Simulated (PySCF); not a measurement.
# C2H8BNO: core binding energies at several levels of theory, part 2 of 3

PySCF 2.14.0. Atoms count from 0. The steps go on from the part before.

### Step 6. Core-electron binding energies: PBE, X2C

Job settings and geometry (Å):

```
{"job": {"kind": "xps", "xc": "PBE"}, "charge": 0, "multiplicity": 1}
B     -0.091042    -1.162040    -0.183056
C      1.296261    -0.304641    -0.361154
O      0.898648     1.086084    -0.409850
C     -0.183769     1.226498     0.403017
N     -1.105835     0.116528     0.045470
H     -0.148981    -1.841466     0.834197
H     -0.481071    -1.755291    -1.178275
H      1.849509    -0.498323    -1.290850
H      2.003890    -0.432918     0.479882
H     -0.646859     2.213850     0.245684
H      0.047641     1.093506     1.480658
H     -1.810898    -0.070411     0.757557
H     -1.585856     0.326955    -0.829929
```

With the program's defaults for keys left out, this is: delta-SCF UKS PBE, pcX-2 on the ionised atom, pcseg-1 elsewhere, spin-free X2C.

What it wrote:

```text
ground state, core basis on atom 0 (B), 141 functions
  cycle   1  E = -235.51912782  |g| = 6.41e-01
  cycle   2  E = -235.23373328  |g| = 1.32e+00
  cycle   3  E = -235.61454612  |g| = 2.12e-01
  cycle   4  E = -235.62439812  |g| = 7.19e-02
  cycle   5  E = -235.62552684  |g| = 2.43e-02
  cycle   6  E = -235.62565555  |g| = 7.63e-03
  cycle   7  E = -235.62566721  |g| = 1.12e-03
  cycle   8  E = -235.62566730  |g| = 5.53e-04
  cycle   9  E = -235.62566671  |g| = 7.47e-05
  E(ground) = -235.62563225 Eh
hole in B 1s of atom 0
  cycle   1  E = -228.10053747  |g| = 1.19e+00
  cycle   2  E = -227.23786692  |g| = 1.70e+00
  cycle   3  E = -228.46856099  |g| = 3.32e-01
  cycle   4  E = -228.49555320  |g| = 2.61e-01
  cycle   5  E = -228.52158679  |g| = 4.90e-02
  cycle   6  E = -228.52239227  |g| = 2.37e-02
  cycle   7  E = -228.52261885  |g| = 4.51e-03
  cycle   8  E = -228.52262600  |g| = 1.91e-03
  cycle   9  E = -228.52262790  |g| = 4.49e-04
  E(ion) = -228.52266969 Eh   <S^2> = 0.7621   hole on atom = 1.000   binding energy = 193.281 eV
ground state, core basis on atom 1 (C), 141 functions
  cycle   1  E = -235.63194284  |g| = 7.38e-02
  cycle   2  E = -235.63180608  |g| = 3.15e-02
  cycle   3  E = -235.63174969  |g| = 3.55e-02
  cycle   4  E = -235.63204516  |g| = 4.63e-03
  cycle   5  E = -235.63204750  |g| = 9.54e-04
  cycle   6  E = -235.63204850  |g| = 2.15e-04
  E(ground) = -235.63204729 Eh
hole in C 1s of atom 1
  cycle   1  E = -224.42318713  |g| = 1.52e+00
  cycle   2  E = -223.02085103  |g| = 2.27e+00
  cycle   3  E = -224.90878231  |g| = 4.00e-01
  cycle   4  E = -224.96112457  |g| = 2.00e-01
  cycle   5  E = -224.97572032  |g| = 8.13e-02
  cycle   6  E = -224.97832588  |g| = 2.09e-02
  cycle   7  E = -224.97848441  |g| = 5.53e-03
  cycle   8  E = -224.97849603  |g| = 2.04e-03
  cycle   9  E = -224.97849750  |g| = 7.50e-04
  cycle  10  E = -224.97849800  |g| = 1.88e-04
  E(ion) = -224.97844482 Eh   <S^2> = 0.7625   hole on atom = 1.000   binding energy = 289.899 eV
ground state, core basis on atom 2 (O), 141 functions
  cycle   1  E = -235.65951642  |g| = 1.13e-01
  cycle   2  E = -235.65910138  |g| = 5.64e-02
  cycle   3  E = -235.65858684  |g| = 7.89e-02
  cycle   4  E = -235.65964972  |g| = 5.52e-03
  cycle   5  E = -235.65965589  |g| = 9.90e-04
  cycle   6  E = -235.65965660  |g| = 2.18e-04
  E(ground) = -235.65978943 Eh
hole in O 1s of atom 2
  cycle   1  E = -215.08381949  |g| = 2.25e+00
  cycle   2  E = -212.15295279  |g| = 3.17e+00
  cycle   3  E = -215.50639054  |g| = 8.46e-01
  cycle   4  E = -215.83082569  |g| = 3.98e-01
  cycle   5  E = -215.89632929  |g| = 1.40e-01
  cycle   6  E = -215.90277388  |g| = 3.34e-02
  cycle   7  E = -215.90327772  |g| = 1.03e-02
  cycle   8  E = -215.90331429  |g| = 3.69e-03
  cycle   9  E = -215.90332181  |g| = 5.90e-04
  cycle  10  E = -215.90332186  |g| = 1.55e-04
  E(ion) = -215.90341214 Eh   <S^2> = 0.7570   hole on atom = 1.000   binding energy = 537.598 eV
ground state, core basis on atom 3 (C), 141 functions
  cycle   1  E = -235.63407419  |g| = 8.57e-02
  cycle   2  E = -235.63277804  |g| = 9.68e-02
  cycle   3  E = -235.63416050  |g| = 4.31e-02
  cycle   4  E = -235.63447628  |g| = 1.13e-02
  cycle   5  E = -235.63450429  |g| = 5.48e-04
  cycle   6  E = -235.63450532  |g| = 2.40e-04
  E(ground) = -235.63444889 Eh
hole in C 1s of atom 3
  cycle   1  E = -224.32971282  |g| = 1.52e+00
  cycle   2  E = -220.43557636  |g| = 3.10e+00
  cycle   3  E = -224.63525615  |g| = 6.88e-01
  cycle   4  E = -224.77978462  |g| = 4.91e-01
  cycle   5  E = -224.86639053  |g| = 1.57e-01
  cycle   6  E = -224.87547996  |g| = 5.18e-02
  cycle   7  E = -224.87659920  |g| = 1.74e-02
  cycle   8  E = -224.87671807  |g| = 5.62e-03
  cycle   9  E = -224.87673300  |g| = 1.20e-03
  cycle  10  E = -224.87673301  |g| = 5.00e-04
  cycle  11  E = -224.87673292  |g| = 1.44e-04
  E(ion) = -224.87668839 Eh   <S^2> = 0.7626   hole on atom = 1.000   binding energy = 292.734 eV
ground state, core basis on atom 4 (N), 141 functions
  cycle   1  E = -235.64183355  |g| = 9.25e-02
  cycle   2  E = -235.64157307  |g| = 4.40e-02
  cycle   3  E = -235.64140804  |g| = 5.28e-02
  cycle   4  E = -235.64194862  |g| = 4.21e-03
  cycle   5  E = -235.64195333  |g| = 8.26e-04
  cycle   6  E = -235.64195272  |g| = 2.70e-04
  E(ground) = -235.64186917 Eh
hole in N 1s of atom 4
  cycle   1  E = -220.01487195  |g| = 1.88e+00
  cycle   2  E = -216.84235814  |g| = 3.07e+00
  cycle   3  E = -220.35210283  |g| = 8.78e-01
  cycle   4  E = -220.53390246  |g| = 6.61e-01
  cycle   5  E = -220.68890421  |g| = 1.81e-01
  cycle   6  E = -220.70067438  |g| = 6.82e-02
  cycle   7  E = -220.70279881  |g| = 1.29e-02
  cycle   8  E = -220.70287187  |g| = 2.64e-03
  cycle   9  E = -220.70287476  |g| = 1.06e-03
  cycle  10  E = -220.70287488  |g| = 2.59e-04
  E(ion) = -220.70283534 Eh   <S^2> = 0.7594   hole on atom = 1.000   binding energy = 406.512 eV
```

Wall time 20 s (1 thread of Arm Neoverse V1, shared host); peak memory 0.49 GiB.

The holes in one table. −ε is the ground-state orbital energy:

| hole | stands for | environment | ΔSCF (eV) | −ε (eV) | ⟨S²⟩ |
| --- | --- | --- | --- | --- | --- |
| B1s on B0 | B0 | boron bonded to C, N, 2 H, in a 5-membered ring | 193.28 | 175.4 | 0.762 |
| C1s on C1 | C1 | sp3 CH2 bonded to B and O | 289.90 | 269.1 | 0.762 |
| O1s on O2 | O2 | ether oxygen | 537.60 | 510.9 | 0.757 |
| C1s on C3 | C3 | sp3 CH2 bonded to N and O | 292.73 | 271.7 | 0.763 |
| N1s on N4 | N4 | donor nitrogen of a Lewis adduct | 406.51 | 382.8 | 0.759 |

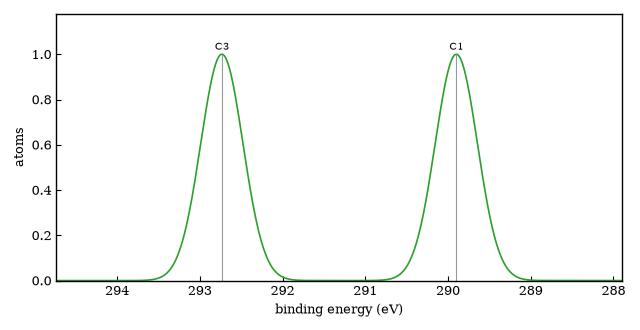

The C1s photoelectron lines, weighted by the number of atoms. Lines are broadened to a width of 0.60 eV (Gaussian).

### Step 7. Core-electron binding energies: HF, X2C

Settings changed since step 6:

```diff
@@ -1,2 +1,2 @@
-{"job": {"kind": "xps", "xc": "PBE"}, "charge": 0, "multiplicity": 1}
+{"job": {"kind": "xps", "xc": "HF"}, "charge": 0, "multiplicity": 1}
 B     -0.091042    -1.162040    -0.183056
```

Method: delta-SCF UKS HF, pcX-2 on the ionised atom, pcseg-1 elsewhere, spin-free X2C.

What it wrote:

```text
ground state, core basis on atom 0 (B), 141 functions
  cycle   1  E = -234.32941442  |g| = 6.19e-01
  cycle   2  E = -234.41515125  |g| = 3.24e-01
  cycle   3  E = -234.43577546  |g| = 7.13e-02
  cycle   4  E = -234.43720249  |g| = 1.72e-02
  cycle   5  E = -234.43729473  |g| = 4.47e-03
  cycle   6  E = -234.43730233  |g| = 1.22e-03
  cycle   7  E = -234.43730310  |g| = 4.00e-04
  E(ground) = -234.43730310 Eh
hole in B 1s of atom 0
  cycle   1  E = -226.89651300  |g| = 1.16e+00
  cycle   2  E = -227.21206931  |g| = 4.74e-01
  cycle   3  E = -227.30499900  |g| = 8.83e-02
  cycle   4  E = -227.30881706  |g| = 2.24e-02
  cycle   5  E = -227.30923856  |g| = 1.35e-02
  cycle   6  E = -227.30956530  |g| = 8.37e-03
  cycle   7  E = -227.30979722  |g| = 3.00e-03
  cycle   8  E = -227.30982023  |g| = 1.32e-03
  cycle   9  E = -227.30982313  |g| = 5.94e-04
  cycle  10  E = -227.30982389  |g| = 2.79e-04
  E(ion) = -227.30982389 Eh   <S^2> = 0.7867   hole on atom = 1.000   binding energy = 193.949 eV
ground state, core basis on atom 1 (C), 141 functions
  cycle   1  E = -234.44520475  |g| = 2.83e-02
  cycle   2  E = -234.44529664  |g| = 4.55e-03
  cycle   3  E = -234.44530190  |g| = 1.77e-03
  cycle   4  E = -234.44530277  |g| = 3.49e-04
  E(ground) = -234.44530277 Eh
hole in C 1s of atom 1
  cycle   1  E = -223.21209491  |g| = 1.49e+00
  cycle   2  E = -223.55043106  |g| = 8.01e-01
  cycle   3  E = -223.75663353  |g| = 1.31e-01
  cycle   4  E = -223.76320466  |g| = 4.02e-02
  cycle   5  E = -223.76408725  |g| = 1.82e-02
  cycle   6  E = -223.76464755  |g| = 1.15e-02
  cycle   7  E = -223.76504863  |g| = 5.26e-03
  cycle   8  E = -223.76513126  |g| = 2.54e-03
  cycle   9  E = -223.76514684  |g| = 1.41e-03
  cycle  10  E = -223.76515211  |g| = 6.60e-04
  cycle  11  E = -223.76515323  |g| = 2.41e-04
  E(ion) = -223.76515323 Eh   <S^2> = 0.7987   hole on atom = 1.000   binding energy = 290.622 eV
ground state, core basis on atom 2 (O), 141 functions
  cycle   1  E = -234.47639423  |g| = 3.68e-02
  cycle   2  E = -234.47650422  |g| = 7.37e-03
  cycle   3  E = -234.47651233  |g| = 4.11e-03
  cycle   4  E = -234.47651518  |g| = 4.51e-04
  E(ground) = -234.47651518 Eh
hole in O 1s of atom 2
  cycle   1  E = -213.90202681  |g| = 2.20e+00
  cycle   2  E = -214.40927919  |g| = 1.19e+00
  cycle   3  E = -214.71466944  |g| = 1.14e-01
  cycle   4  E = -214.71847076  |g| = 2.35e-02
  cycle   5  E = -214.71885664  |g| = 1.30e-02
  cycle   6  E = -214.71902672  |g| = 5.43e-03
  cycle   7  E = -214.71906751  |g| = 1.72e-03
  cycle   8  E = -214.71907094  |g| = 6.67e-04
  cycle   9  E = -214.71907149  |g| = 2.16e-04
  E(ion) = -214.71907149 Eh   <S^2> = 0.7701   hole on atom = 1.000   binding energy = 537.627 eV
ground state, core basis on atom 3 (C), 141 functions
  cycle   1  E = -234.44796844  |g| = 4.41e-02
  cycle   2  E = -234.44817504  |g| = 2.39e-02
  cycle   3  E = -234.44827228  |g| = 3.73e-03
  cycle   4  E = -234.44827536  |g| = 5.60e-04
  cycle   5  E = -234.44827547  |g| = 2.27e-04
  E(ground) = -234.44827547 Eh
hole in C 1s of atom 3
  cycle   1  E = -223.10616363  |g| = 1.49e+00
  cycle   2  E = -223.42701778  |g| = 8.25e-01
  cycle   3  E = -223.64212576  |g| = 1.36e-01
  cycle   4  E = -223.64944780  |g| = 3.61e-02
  cycle   5  E = -223.65031971  |g| = 1.97e-02
  cycle   6  E = -223.65091522  |g| = 1.22e-02
  cycle   7  E = -223.65132805  |g| = 5.41e-03
  cycle   8  E = -223.65140355  |g| = 2.26e-03
  cycle   9  E = -223.65141327  |g| = 7.95e-04
  cycle  10  E = -223.65141440  |g| = 3.66e-04
  E(ion) = -223.65141440 Eh   <S^2> = 0.7988   hole on atom = 1.000   binding energy = 293.798 eV
ground state, core basis on atom 4 (N), 141 functions
  cycle   1  E = -234.45606395  |g| = 3.07e-02
  cycle   2  E = -234.45614925  |g| = 5.70e-03
  cycle   3  E = -234.45615498  |g| = 2.97e-03
  cycle   4  E = -234.45615672  |g| = 3.94e-04
  E(ground) = -234.45615672 Eh
hole in N 1s of atom 4
  cycle   1  E = -218.80924747  |g| = 1.85e+00
  cycle   2  E = -219.21084904  |g| = 1.03e+00
  cycle   3  E = -219.49058442  |g| = 1.21e-01
  cycle   4  E = -219.49563146  |g| = 3.04e-02
  cycle   5  E = -219.49618262  |g| = 1.72e-02
  cycle   6  E = -219.49653617  |g| = 7.86e-03
  cycle   7  E = -219.49665265  |g| = 2.16e-03
  cycle   8  E = -219.49666076  |g| = 5.49e-04
  cycle   9  E = -219.49666114  |g| = 1.82e-04
  E(ion) = -219.49666114 Eh   <S^2> = 0.7786   hole on atom = 1.000   binding energy = 407.069 eV
```

Run time: 16 s. Hardware: 1 thread of Arm Neoverse V1, shared host; peak memory 0.44 GiB.

Binding energies by hole, beside the orbital energy of the ground state; the difference holds orbital relaxation and, for a density functional, its self-interaction error:

| hole | stands for | environment | ΔSCF (eV) | −ε (eV) | ⟨S²⟩ |
| --- | --- | --- | --- | --- | --- |
| B1s on B0 | B0 | boron bonded to C, N, 2 H, in a 5-membered ring | 193.95 | 205.2 | 0.787 |
| C1s on C1 | C1 | sp3 CH2 bonded to B and O | 290.62 | 305.7 | 0.799 |
| O1s on O2 | O2 | ether oxygen | 537.63 | 559.8 | 0.770 |
| C1s on C3 | C3 | sp3 CH2 bonded to N and O | 293.80 | 308.6 | 0.799 |
| N1s on N4 | N4 | donor nitrogen of a Lewis adduct | 407.07 | 425.8 | 0.779 |

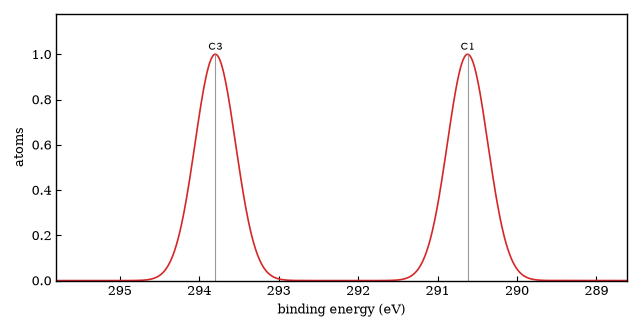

The C1s photoelectron lines, weighted by the number of atoms. Lines are broadened to a width of 0.60 eV (Gaussian).

### Step 8. Core-electron binding energies: SCAN, X2C

Settings changed since step 7:

```diff
@@ -1,2 +1,2 @@
-{"job": {"kind": "xps", "xc": "HF"}, "charge": 0, "multiplicity": 1}
+{"job": {"kind": "xps", "basis": "pcX-1"}, "charge": 0, "multiplicity": 1}
 B     -0.091042    -1.162040    -0.183056
```

With the program's defaults for keys left out, this is: delta-SCF UKS SCAN, pcX-1 on the ionised atom, pcseg-1 elsewhere, spin-free X2C.

What it wrote:

```text
ground state, core basis on atom 0 (B), 120 functions
  cycle   1  E = -235.71289259  |g| = 5.83e-01
  cycle   2  E = -235.59852859  |g| = 9.57e-01
  cycle   3  E = -235.79293525  |g| = 1.58e-01
  cycle   4  E = -235.79802100  |g| = 4.71e-02
  cycle   5  E = -235.79852172  |g| = 1.46e-02
  cycle   6  E = -235.79856523  |g| = 4.67e-03
  cycle   7  E = -235.79857107  |g| = 1.12e-03
  cycle   8  E = -235.79857130  |g| = 4.33e-04
  E(ground) = -235.81168053 Eh
hole in B 1s of atom 0
  cycle   1  E = -228.25731275  |g| = 1.17e+00
  cycle   2  E = -227.71110799  |g| = 1.45e+00
  cycle   3  E = -228.62279282  |g| = 2.96e-01
  cycle   4  E = -228.65156977  |g| = 1.94e-01
  cycle   5  E = -228.66612403  |g| = 3.61e-02
  cycle   6  E = -228.66653428  |g| = 1.68e-02
  cycle   7  E = -228.66663224  |g| = 8.83e-03
  cycle   8  E = -228.66667367  |g| = 2.37e-03
  cycle   9  E = -228.66667763  |g| = 1.45e-03
  cycle  10  E = -228.66667911  |g| = 4.71e-04
  E(ion) = -228.68099146 Eh   <S^2> = 0.7716   hole on atom = 1.000   binding energy = 194.036 eV
ground state, core basis on atom 1 (C), 120 functions
  cycle   1  E = -235.79913057  |g| = 2.93e-02
  cycle   2  E = -235.79899828  |g| = 3.51e-02
  cycle   3  E = -235.79928259  |g| = 4.18e-03
  cycle   4  E = -235.79928634  |g| = 2.31e-03
  cycle   5  E = -235.79928769  |g| = 6.16e-04
  cycle   6  E = -235.79928794  |g| = 1.21e-04
  E(ground) = -235.81110173 Eh
hole in C 1s of atom 1
  cycle   1  E = -224.55851491  |g| = 1.50e+00
  cycle   2  E = -223.63067866  |g| = 1.97e+00
  cycle   3  E = -225.05147784  |g| = 3.94e-01
  cycle   4  E = -225.10021702  |g| = 1.87e-01
  cycle   5  E = -225.11280928  |g| = 6.76e-02
  cycle   6  E = -225.11452025  |g| = 1.90e-02
  cycle   7  E = -225.11467848  |g| = 6.60e-03
  cycle   8  E = -225.11471266  |g| = 3.19e-03
  cycle   9  E = -225.11472357  |g| = 2.06e-03
  cycle  10  E = -225.11472623  |g| = 6.80e-04
  cycle  11  E = -225.11472671  |g| = 1.16e-04
  E(ion) = -225.12486438 Eh   <S^2> = 0.7740   hole on atom = 1.000   binding energy = 290.787 eV
ground state, core basis on atom 2 (O), 120 functions
  cycle   1  E = -235.80087287  |g| = 3.76e-02
  cycle   2  E = -235.80065589  |g| = 4.29e-02
  cycle   3  E = -235.80113136  |g| = 4.85e-03
  cycle   4  E = -235.80113622  |g| = 1.53e-03
  cycle   5  E = -235.80113605  |g| = 3.99e-04
  E(ground) = -235.81062511 Eh
hole in O 1s of atom 2
  cycle   1  E = -215.19932615  |g| = 2.22e+00
  cycle   2  E = -214.46768680  |g| = 2.32e+00
  cycle   3  E = -215.91914630  |g| = 4.98e-01
  cycle   4  E = -215.99228948  |g| = 1.83e-01
  cycle   5  E = -216.00637595  |g| = 7.40e-02
  cycle   6  E = -216.00856429  |g| = 1.36e-02
  cycle   7  E = -216.00864261  |g| = 5.84e-03
  cycle   8  E = -216.00865839  |g| = 1.50e-03
  cycle   9  E = -216.00865895  |g| = 5.99e-04
  cycle  10  E = -216.00865996  |g| = 1.80e-04
  E(ion) = -216.01983337 Eh   <S^2> = 0.7619   hole on atom = 1.000   binding energy = 538.535 eV
ground state, core basis on atom 3 (C), 120 functions
  cycle   1  E = -235.79852251  |g| = 3.52e-02
  cycle   2  E = -235.79830143  |g| = 4.51e-02
  cycle   3  E = -235.79875222  |g| = 5.50e-03
  cycle   4  E = -235.79875242  |g| = 4.91e-03
  cycle   5  E = -235.79875742  |g| = 4.46e-04
  E(ground) = -235.80997451 Eh
hole in C 1s of atom 3
  cycle   1  E = -224.45422090  |g| = 1.50e+00
  cycle   2  E = -221.69694703  |g| = 2.68e+00
  cycle   3  E = -224.82028784  |g| = 5.97e-01
  cycle   4  E = -224.95096739  |g| = 3.51e-01
  cycle   5  E = -224.99825607  |g| = 1.20e-01
  cycle   6  E = -225.00374065  |g| = 2.51e-02
  cycle   7  E = -225.00409753  |g| = 6.54e-03
  cycle   8  E = -225.00412586  |g| = 3.11e-03
  cycle   9  E = -225.00413319  |g| = 1.71e-03
  cycle  10  E = -225.00413552  |g| = 8.19e-04
  cycle  11  E = -225.00413583  |g| = 5.42e-04
  cycle  12  E = -225.00413611  |g| = 1.39e-04
  E(ion) = -225.01492907 Eh   <S^2> = 0.7730   hole on atom = 1.000   binding energy = 293.748 eV
ground state, core basis on atom 4 (N), 120 functions
  cycle   1  E = -235.80043896  |g| = 5.29e-02
  cycle   2  E = -235.79986584  |g| = 7.29e-02
  cycle   3  E = -235.80098091  |g| = 5.83e-03
  cycle   4  E = -235.80098333  |g| = 4.76e-03
  cycle   5  E = -235.80098806  |g| = 6.69e-04
  cycle   6  E = -235.80098806  |g| = 2.99e-04
  E(ground) = -235.81093192 Eh
hole in N 1s of atom 4
  cycle   1  E = -220.13874212  |g| = 1.86e+00
  cycle   2  E = -218.94317156  |g| = 2.35e+00
  cycle   3  E = -220.66194189  |g| = 6.45e-01
  cycle   4  E = -220.73957189  |g| = 4.75e-01
  cycle   5  E = -220.82338062  |g| = 9.21e-02
  cycle   6  E = -220.82635256  |g| = 3.12e-02
  cycle   7  E = -220.82681807  |g| = 6.87e-03
  cycle   8  E = -220.82684493  |g| = 1.59e-03
  cycle   9  E = -220.82684721  |g| = 6.33e-04
  cycle  10  E = -220.82684792  |g| = 2.09e-04
  E(ion) = -220.83686646 Eh   <S^2> = 0.7663   hole on atom = 1.000   binding energy = 407.465 eV
```

It took 28 s on 1 thread of Arm Neoverse V1, shared host; peak memory 0.41 GiB.

The holes in one table. −ε is the ground-state orbital energy:

| hole | stands for | environment | ΔSCF (eV) | −ε (eV) | ⟨S²⟩ |
| --- | --- | --- | --- | --- | --- |
| B1s on B0 | B0 | boron bonded to C, N, 2 H, in a 5-membered ring | 194.04 | 178.2 | 0.772 |
| C1s on C1 | C1 | sp3 CH2 bonded to B and O | 290.79 | 273.5 | 0.774 |
| O1s on O2 | O2 | ether oxygen | 538.53 | 516.6 | 0.762 |
| C1s on C3 | C3 | sp3 CH2 bonded to N and O | 293.75 | 276.3 | 0.773 |
| N1s on N4 | N4 | donor nitrogen of a Lewis adduct | 407.47 | 388.0 | 0.766 |

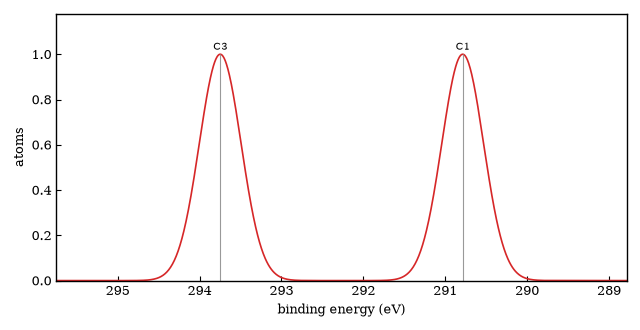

The C1s photoelectron lines, weighted by the number of atoms. Lines are broadened to a width of 0.60 eV (Gaussian).

(Part 2 of 3 ends here.)
